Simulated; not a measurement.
# Pair distribution of amorphous As₂S₃

Amorphous As₂S₃ at 3.13 g/cm³. 120 atoms were held at 1600 K for 1.5 ps with the machine-learned potential MACE-MP-0b2 and cooled to 300 K within 9.9 ps, a quench that leaves the atoms little time to order. After that cell and atoms were relaxed with PBEsol. g(r) compares the number of pairs at each distance with that of a uniform spread of atoms, here smoothed by 0.07 Å.

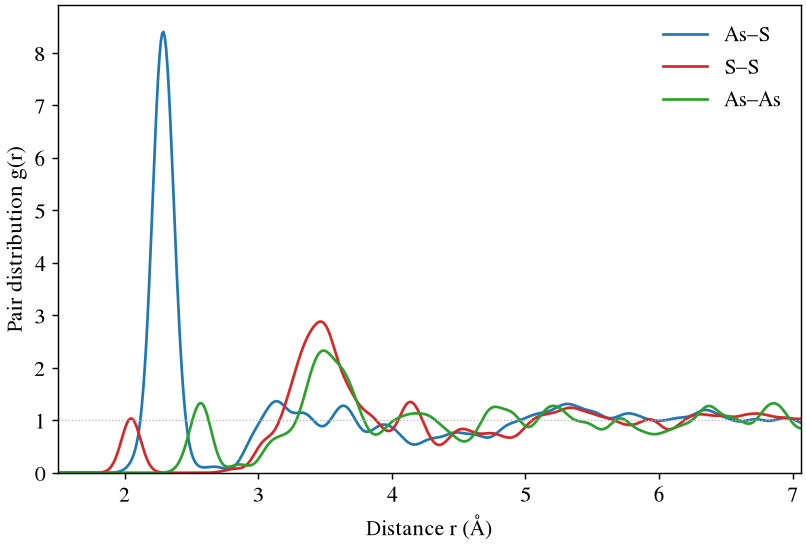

The As–S bonds average 2.30 Å, with a spread of 0.07 Å. Any cutoff between 2.70 and 2.91 Å counts the same neighbours: 2.67 for each As atom on average. The curves end at 7.1 Å, half the width of the periodic box.

Values given without a source come from calculations.

The run (cell relaxation, PBEsol, As2S3, 120 atoms, k-mesh 1×1×1, cutoff 420 eV) took 31 min on 4 threads of Arm Neoverse V2, shared host.
